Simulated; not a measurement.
## Run report: BH₃F, molecular dynamics (part 1 of 3)

- system: BH₃F, multiplicity 2
- method: UKS r2SCAN-D4/6-31G*

It belongs to a series of runs on one base structure; here: dynamics from the highest image of the converged band. Figures and captions count atoms from 1; the log counts them from 0 in places.

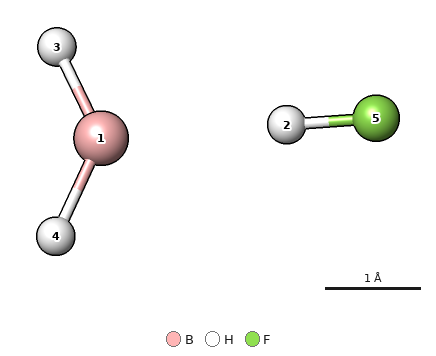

Fig. 1: The input geometry (ball-and-stick view, seen at a tilt; atoms are numbered from 1 in the order of the input).

### The input
```yaml
crystal:
  periodic: [false, false, false]
  atoms:
    - { symbol: B, position_ang: [-0.001048, 0.00098, -0.212052] }
    - { symbol: H, position_ang: [-0.003418, 0.013696, 1.775936] }
    - { symbol: H, position_ang: [1.089431, -0.002129, -0.687893] }
    - { symbol: H, position_ang: [-1.087551, -0.014145, -0.696711] }
    - { symbol: F, position_ang: [0.002586, 0.001597, 2.730719] }
magnetization:
  spin_polarized: true
  initial_magnetization: 1
basis:
  gaussian: { orbitals: "6-31G*" }
hamiltonian:
  xc: r2scan
  dispersion: d4
md:
  timestep: 0.5
  n_steps: 200
  ensemble: nve
  temperature: 100.0
  initial_velocities: maxwell_boltzmann
  seed: 10312
```

Run on 1 thread of AMD EPYC (Zen 5), 32 GiB of memory available, shared host.

Run as:
```bash
dft run input.yaml --threads 1 --pin off --max-ram 2048MiB --backend cpu --events-out ev --progress --plain --runs-dir out
```

### The program's output
```
Engine: dft, x86_64-unknown-linux-gnu
Functional definition: r2SCAN
  parameter k0 = 0.174
  parameter k1 = 0.065
  parameter a1 = 4.9479
  exchange = r2scan_x(k0 = k0, k1 = k1, a1 = a1)
  correlation = r2scan_c
409 factors; their error is unknown
mean field evaluation 1: about -3435.1002 eV, gradient 2.2e1 eV
mean field evaluation 2: about -3432.3552 eV, gradient 3.7e1 eV
mean field evaluation 4: about -3436.5923 eV, gradient 6.2e-1 eV
mean field evaluation 8: about -3436.5673 eV, gradient 1.1e-1 eV
mean field -3436.56737652 eV, -126.2915216983 hartree, gradient 3.8e-5 eV, S^2 0.752665; 0 other end points of the search recorded, 0 dependent functions left out
the calculation of the forces begins
reference -3436.56738176 eV, -126.2915218906 hartree; 9, 8 occupied and 27, 28 virtual orbitals, 409 factors
md step     0: t =     0.00 fs  T =   100.0 K  F+E_penalty+E_count = -3436.57465687 eV  E_kin = 0.038778 eV  conserved = -3436.53587887 eV  (29 SCF iters)
these checks for a lower state are left out or cut short: starts, cluster_reference, orbital_swaps, neighbouring_geometries, increment
409 factors; their error is unknown
mean field evaluation 16: about -3436.5932 eV, gradient 3.3e-1 eV
mean field -3436.56648433 eV, -126.2914889108 hartree, gradient 1.6e-5 eV, S^2 0.752677; 0 other end points of the search recorded, 0 dependent functions left out
the calculation of the forces begins
reference -3436.56648956 eV, -126.2914891029 hartree; 9, 8 occupied and 27, 28 virtual orbitals, 409 factors
md step     1: t =     0.50 fs  T =    97.8 K  F+E_penalty+E_count = -3436.57376777 eV  E_kin = 0.037908 eV  conserved = -3436.53586006 eV  (35 SCF iters)
[... from here on the SCF iterations and repeated set-up lines of each step are left out, up to the last step ...]
md step     2: t =     1.00 fs  T =    92.0 K  F+E_penalty+E_count = -3436.57149966 eV  E_kin = 0.035684 eV  conserved = -3436.53581523 eV  (34 SCF iters)
md step     3: t =     1.50 fs  T =    84.6 K  F+E_penalty+E_count = -3436.56854968 eV  E_kin = 0.032787 eV  conserved = -3436.53576218 eV  (35 SCF iters)
md step     4: t =     2.00 fs  T =    77.4 K  F+E_penalty+E_count = -3436.56575122 eV  E_kin = 0.030033 eV  conserved = -3436.53571850 eV  (35 SCF iters)
md step     5: t =     2.50 fs  T =    72.5 K  F+E_penalty+E_count = -3436.56379489 eV  E_kin = 0.028098 eV  conserved = -3436.53569690 eV  (27 SCF iters)
md step     6: t =     3.00 fs  T =    70.5 K  F+E_penalty+E_count = -3436.56302321 eV  E_kin = 0.027320 eV  conserved = -3436.53570310 eV  (27 SCF iters)
md step     7: t =     3.50 fs  T =    71.2 K  F+E_penalty+E_count = -3436.56333762 eV  E_kin = 0.027603 eV  conserved = -3436.53573506 eV  (27 SCF iters)
md step     8: t =     4.00 fs  T =    73.4 K  F+E_penalty+E_count = -3436.56423210 eV  E_kin = 0.028449 eV  conserved = -3436.53578316 eV  (36 SCF iters)
md step     9: t =     4.50 fs  T =    75.1 K  F+E_penalty+E_count = -3436.56495002 eV  E_kin = 0.029119 eV  conserved = -3436.53583147 eV  (36 SCF iters)
md step    10: t =     5.00 fs  T =    74.5 K  F+E_penalty+E_count = -3436.56473932 eV  E_kin = 0.028878 eV  conserved = -3436.53586139 eV  (36 SCF iters)
md step    11: t =     5.50 fs  T =    70.4 K  F+E_penalty+E_count = -3436.56314376 eV  E_kin = 0.027286 eV  conserved = -3436.53585823 eV  (36 SCF iters)
md step    12: t =     6.00 fs  T =    62.9 K  F+E_penalty+E_count = -3436.56022581 eV  E_kin = 0.024407 eV  conserved = -3436.53581924 eV  (35 SCF iters)
md step    13: t =     6.50 fs  T =    53.7 K  F+E_penalty+E_count = -3436.55660039 eV  E_kin = 0.020842 eV  conserved = -3436.53575838 eV  (36 SCF iters)
md step    14: t =     7.00 fs  T =    45.2 K  F+E_penalty+E_count = -3436.55321251 eV  E_kin = 0.017510 eV  conserved = -3436.53570257 eV  (29 SCF iters)
md step    15: t =     7.50 fs  T =    39.3 K  F+E_penalty+E_count = -3436.55092370 eV  E_kin = 0.015245 eV  conserved = -3436.53567820 eV  (29 SCF iters)
md step    16: t =     8.00 fs  T =    37.2 K  F+E_penalty+E_count = -3436.55011143 eV  E_kin = 0.014416 eV  conserved = -3436.53569566 eV  (29 SCF iters)
md step    17: t =     8.50 fs  T =    38.1 K  F+E_penalty+E_count = -3436.55051090 eV  E_kin = 0.014768 eV  conserved = -3436.53574330 eV  (27 SCF iters)
md step    18: t =     9.00 fs  T =    40.2 K  F+E_penalty+E_count = -3436.55138873 eV  E_kin = 0.015593 eV  conserved = -3436.53579545 eV  (30 SCF iters)
md step    19: t =     9.50 fs  T =    41.5 K  F+E_penalty+E_count = -3436.55193080 eV  E_kin = 0.016103 eV  conserved = -3436.53582809 eV  (33 SCF iters)
md step    20: t =    10.00 fs  T =    40.7 K  F+E_penalty+E_count = -3436.55161432 eV  E_kin = 0.015784 eV  conserved = -3436.53583001 eV  (35 SCF iters)
md step    21: t =    10.50 fs  T =    37.6 K  F+E_penalty+E_count = -3436.55038889 eV  E_kin = 0.014584 eV  conserved = -3436.53580487 eV  (35 SCF iters)
md step    22: t =    11.00 fs  T =    33.2 K  F+E_penalty+E_count = -3436.54863009 eV  E_kin = 0.012864 eV  conserved = -3436.53576569 eV  (35 SCF iters)
md step    23: t =    11.50 fs  T =    28.9 K  F+E_penalty+E_count = -3436.54694186 eV  E_kin = 0.011214 eV  conserved = -3436.53572778 eV  (29 SCF iters)
md step    24: t =    12.00 fs  T =    26.3 K  F+E_penalty+E_count = -3436.54591657 eV  E_kin = 0.010213 eV  conserved = -3436.53570354 eV  (28 SCF iters)
md step    25: t =    12.50 fs  T =    26.4 K  F+E_penalty+E_count = -3436.54593573 eV  E_kin = 0.010236 eV  conserved = -3436.53570006 eV  (29 SCF iters)
md step    26: t =    13.00 fs  T =    29.2 K  F+E_penalty+E_count = -3436.54705440 eV  E_kin = 0.011336 eV  conserved = -3436.53571834 eV  (29 SCF iters)
md step    27: t =    13.50 fs  T =    34.1 K  F+E_penalty+E_count = -3436.54898505 eV  E_kin = 0.013232 eV  conserved = -3436.53575317 eV  (29 SCF iters)
md step    28: t =    14.00 fs  T =    39.7 K  F+E_penalty+E_count = -3436.55118299 eV  E_kin = 0.015389 eV  conserved = -3436.53579360 eV  (29 SCF iters)
md step    29: t =    14.50 fs  T =    44.4 K  F+E_penalty+E_count = -3436.55302333 eV  E_kin = 0.017198 eV  conserved = -3436.53582485 eV  (36 SCF iters)
md step    30: t =    15.00 fs  T =    46.9 K  F+E_penalty+E_count = -3436.55403413 eV  E_kin = 0.018201 eV  conserved = -3436.53583287 eV  (35 SCF iters)
md step    31: t =    15.50 fs  T =    47.2 K  F+E_penalty+E_count = -3436.55411103 eV  E_kin = 0.018300 eV  conserved = -3436.53581126 eV  (36 SCF iters)
md step    32: t =    16.00 fs  T =    46.0 K  F+E_penalty+E_count = -3436.55360826 eV  E_kin = 0.017841 eV  conserved = -3436.53576711 eV  (36 SCF iters)
md step    33: t =    16.50 fs  T =    45.1 K  F+E_penalty+E_count = -3436.55321984 eV  E_kin = 0.017499 eV  conserved = -3436.53572098 eV  (28 SCF iters)
md step    34: t =    17.00 fs  T =    46.3 K  F+E_penalty+E_count = -3436.55366082 eV  E_kin = 0.017963 eV  conserved = -3436.53569742 eV  (27 SCF iters)
md step    35: t =    17.50 fs  T =    50.5 K  F+E_penalty+E_count = -3436.55529410 eV  E_kin = 0.019584 eV  conserved = -3436.53571041 eV  (27 SCF iters)
md step    36: t =    18.00 fs  T =    57.2 K  F+E_penalty+E_count = -3436.55791938 eV  E_kin = 0.022165 eV  conserved = -3436.53575416 eV  (27 SCF iters)
md step    37: t =    18.50 fs  T =    64.6 K  F+E_penalty+E_count = -3436.56086052 eV  E_kin = 0.025054 eV  conserved = -3436.53580657 eV  (35 SCF iters)
md step    38: t =    19.00 fs  T =    70.8 K  F+E_penalty+E_count = -3436.56329978 eV  E_kin = 0.027457 eV  conserved = -3436.53584278 eV  (31 SCF iters)
md step    39: t =    19.50 fs  T =    74.3 K  F+E_penalty+E_count = -3436.56465851 eV  E_kin = 0.028810 eV  conserved = -3436.53584847 eV  (36 SCF iters)
md step    40: t =    20.00 fs  T =    74.8 K  F+E_penalty+E_count = -3436.56482506 eV  E_kin = 0.029001 eV  conserved = -3436.53582452 eV  (35 SCF iters)
md step    41: t =    20.50 fs  T =    73.2 K  F+E_penalty+E_count = -3436.56415113 eV  E_kin = 0.028368 eV  conserved = -3436.53578328 eV  (36 SCF iters)
md step    42: t =    21.00 fs  T =    71.0 K  F+E_penalty+E_count = -3436.56326685 eV  E_kin = 0.027526 eV  conserved = -3436.53574119 eV  (35 SCF iters)
md step    43: t =    21.50 fs  T =    69.9 K  F+E_penalty+E_count = -3436.56282576 eV  E_kin = 0.027113 eV  conserved = -3436.53571239 eV  (27 SCF iters)
md step    44: t =    22.00 fs  T =    71.1 K  F+E_penalty+E_count = -3436.56328008 eV  E_kin = 0.027575 eV  conserved = -3436.53570530 eV  (29 SCF iters)
md step    45: t =    22.50 fs  T =    74.8 K  F+E_penalty+E_count = -3436.56474335 eV  E_kin = 0.029022 eV  conserved = -3436.53572175 eV  (29 SCF iters)
md step    46: t =    23.00 fs  T =    80.5 K  F+E_penalty+E_count = -3436.56695929 eV  E_kin = 0.031202 eV  conserved = -3436.53575725 eV  (29 SCF iters)
md step    47: t =    23.50 fs  T =    86.6 K  F+E_penalty+E_count = -3436.56937390 eV  E_kin = 0.033572 eV  conserved = -3436.53580181 eV  (29 SCF iters)
md step    48: t =    24.00 fs  T =    91.4 K  F+E_penalty+E_count = -3436.57129573 eV  E_kin = 0.035454 eV  conserved = -3436.53584140 eV  (35 SCF iters)
md step    49: t =    24.50 fs  T =    93.5 K  F+E_penalty+E_count = -3436.57211685 eV  E_kin = 0.036256 eV  conserved = -3436.53586132 eV  (35 SCF iters)
md step    50: t =    25.00 fs  T =    92.0 K  F+E_penalty+E_count = -3436.57154271 eV  E_kin = 0.035691 eV  conserved = -3436.53585127 eV  (34 SCF iters)
md step    51: t =    25.50 fs  T =    87.5 K  F+E_penalty+E_count = -3436.56974991 eV  E_kin = 0.033939 eV  conserved = -3436.53581105 eV  (34 SCF iters)
md step    52: t =    26.00 fs  T =    81.6 K  F+E_penalty+E_count = -3436.56737989 eV  E_kin = 0.031626 eV  conserved = -3436.53575432 eV  (34 SCF iters)
md step    53: t =    26.50 fs  T =    76.4 K  F+E_penalty+E_count = -3436.56532115 eV  E_kin = 0.029616 eV  conserved = -3436.53570511 eV  (27 SCF iters)
md step    54: t =    27.00 fs  T =    73.9 K  F+E_penalty+E_count = -3436.56433767 eV  E_kin = 0.028651 eV  conserved = -3436.53568673 eV  (27 SCF iters)
md step    55: t =    27.50 fs  T =    74.8 K  F+E_penalty+E_count = -3436.56471405 eV  E_kin = 0.029006 eV  conserved = -3436.53570852 eV  (27 SCF iters)
md step    56: t =    28.00 fs  T =    78.3 K  F+E_penalty+E_count = -3436.56611456 eV  E_kin = 0.030355 eV  conserved = -3436.53575992 eV  (28 SCF iters)
md step    57: t =    28.50 fs  T =    82.3 K  F+E_penalty+E_count = -3436.56774303 eV  E_kin = 0.031926 eV  conserved = -3436.53581658 eV  (34 SCF iters)
md step    58: t =    29.00 fs  T =    84.7 K  F+E_penalty+E_count = -3436.56871280 eV  E_kin = 0.032859 eV  conserved = -3436.53585407 eV  (30 SCF iters)
md step    59: t =    29.50 fs  T =    84.0 K  F+E_penalty+E_count = -3436.56842461 eV  E_kin = 0.032565 eV  conserved = -3436.53585915 eV  (34 SCF iters)
md step    60: t =    30.00 fs  T =    79.8 K  F+E_penalty+E_count = -3436.56677880 eV  E_kin = 0.030946 eV  conserved = -3436.53583311 eV  (33 SCF iters)
md step    61: t =    30.50 fs  T =    73.2 K  F+E_penalty+E_count = -3436.56416469 eV  E_kin = 0.028377 eV  conserved = -3436.53578788 eV  (33 SCF iters)
md step    62: t =    31.00 fs  T =    65.9 K  F+E_penalty+E_count = -3436.56128052 eV  E_kin = 0.025541 eV  conserved = -3436.53573950 eV  (32 SCF iters)
md step    63: t =    31.50 fs  T =    59.8 K  F+E_penalty+E_count = -3436.55888273 eV  E_kin = 0.023180 eV  conserved = -3436.53570259 eV  (27 SCF iters)
md step    64: t =    32.00 fs  T =    56.4 K  F+E_penalty+E_count = -3436.55755290 eV  E_kin = 0.021866 eV  conserved = -3436.53568703 eV  (27 SCF iters)
md step    65: t =    32.50 fs  T =    56.3 K  F+E_penalty+E_count = -3436.55753810 eV  E_kin = 0.021842 eV  conserved = -3436.53569647 eV  (27 SCF iters)
md step    66: t =    33.00 fs  T =    59.2 K  F+E_penalty+E_count = -3436.55869101 eV  E_kin = 0.022963 eV  conserved = -3436.53572791 eV  (28 SCF iters)
md step    67: t =    33.50 fs  T =    63.8 K  F+E_penalty+E_count = -3436.56051884 eV  E_kin = 0.024747 eV  conserved = -3436.53577183 eV  (36 SCF iters)
md step    68: t =    34.00 fs  T =    68.4 K  F+E_penalty+E_count = -3436.56233622 eV  E_kin = 0.026523 eV  conserved = -3436.53581369 eV  (36 SCF iters)
md step    69: t =    34.50 fs  T =    71.3 K  F+E_penalty+E_count = -3436.56349633 eV  E_kin = 0.027659 eV  conserved = -3436.53583738 eV  (35 SCF iters)
md step    70: t =    35.00 fs  T =    71.7 K  F+E_penalty+E_count = -3436.56364194 eV  E_kin = 0.027811 eV  conserved = -3436.53583108 eV  (36 SCF iters)
md step    71: t =    35.50 fs  T =    69.9 K  F+E_penalty+E_count = -3436.56288268 eV  E_kin = 0.027089 eV  conserved = -3436.53579407 eV  (36 SCF iters)
md step    72: t =    36.00 fs  T =    67.2 K  F+E_penalty+E_count = -3436.56179840 eV  E_kin = 0.026058 eV  conserved = -3436.53574014 eV  (36 SCF iters)
md step    73: t =    36.50 fs  T =    65.8 K  F+E_penalty+E_count = -3436.56122216 eV  E_kin = 0.025529 eV  conserved = -3436.53569335 eV  (36 SCF iters)
md step    74: t =    37.00 fs  T =    67.6 K  F+E_penalty+E_count = -3436.56187190 eV  E_kin = 0.026196 eV  conserved = -3436.53567628 eV  (34 SCF iters)
md step    75: t =    37.50 fs  T =    73.0 K  F+E_penalty+E_count = -3436.56401054 eV  E_kin = 0.028314 eV  conserved = -3436.53569702 eV  (34 SCF iters)
md step    76: t =    38.00 fs  T =    81.4 K  F+E_penalty+E_count = -3436.56732492 eV  E_kin = 0.031580 eV  conserved = -3436.53574473 eV  (34 SCF iters)
md step    77: t =    38.50 fs  T =    91.0 K  F+E_penalty+E_count = -3436.57108938 eV  E_kin = 0.035293 eV  conserved = -3436.53579682 eV  (28 SCF iters)
md step    78: t =    39.00 fs  T =    99.7 K  F+E_penalty+E_count = -3436.57450880 eV  E_kin = 0.038677 eV  conserved = -3436.53583192 eV  (32 SCF iters)
md step    79: t =    39.50 fs  T =   106.3 K  F+E_penalty+E_count = -3436.57704799 eV  E_kin = 0.041209 eV  conserved = -3436.53583947 eV  (31 SCF iters)
md step    80: t =    40.00 fs  T =   110.3 K  F+E_penalty+E_count = -3436.57860031 eV  E_kin = 0.042779 eV  conserved = -3436.53582145 eV  (33 SCF iters)
md step    81: t =    40.50 fs  T =   112.6 K  F+E_penalty+E_count = -3436.57946274 eV  E_kin = 0.043675 eV  conserved = -3436.53578820 eV  (31 SCF iters)
md step    82: t =    41.00 fs  T =   114.6 K  F+E_penalty+E_count = -3436.58017678 eV  E_kin = 0.044424 eV  conserved = -3436.53575270 eV  (32 SCF iters)
md step    83: t =    41.50 fs  T =   117.6 K  F+E_penalty+E_count = -3436.58132183 eV  E_kin = 0.045595 eV  conserved = -3436.53572637 eV  (32 SCF iters)
md step    84: t =    42.00 fs  T =   122.8 K  F+E_penalty+E_count = -3436.58332943 eV  E_kin = 0.047613 eV  conserved = -3436.53571692 eV  (32 SCF iters)
md step    85: t =    42.50 fs  T =   130.6 K  F+E_penalty+E_count = -3436.58635593 eV  E_kin = 0.050629 eV  conserved = -3436.53572743 eV  (33 SCF iters)
md step    86: t =    43.00 fs  T =   140.5 K  F+E_penalty+E_count = -3436.59023132 eV  E_kin = 0.054475 eV  conserved = -3436.53575585 eV  (33 SCF iters)
md step    87: t =    43.50 fs  T =   151.4 K  F+E_penalty+E_count = -3436.59449363 eV  E_kin = 0.058699 eV  conserved = -3436.53579466 eV  (32 SCF iters)
md step    88: t =    44.00 fs  T =   161.6 K  F+E_penalty+E_count = -3436.59851209 eV  E_kin = 0.062681 eV  conserved = -3436.53583146 eV  (33 SCF iters)
md step    89: t =    44.50 fs  T =   169.8 K  F+E_penalty+E_count = -3436.60168525 eV  E_kin = 0.065833 eV  conserved = -3436.53585185 eV  (33 SCF iters)
md step    90: t =    45.00 fs  T =   174.9 K  F+E_penalty+E_count = -3436.60366574 eV  E_kin = 0.067820 eV  conserved = -3436.53584526 eV  (33 SCF iters)
```

Run time: the r2SCAN-D4/6-31G* dynamics run behind this (5 atoms in its input) needed 97 s of wall time on one thread of AMD EPYC 9R45 (Zen 5). The machine was shared with other jobs. The program was a development build.
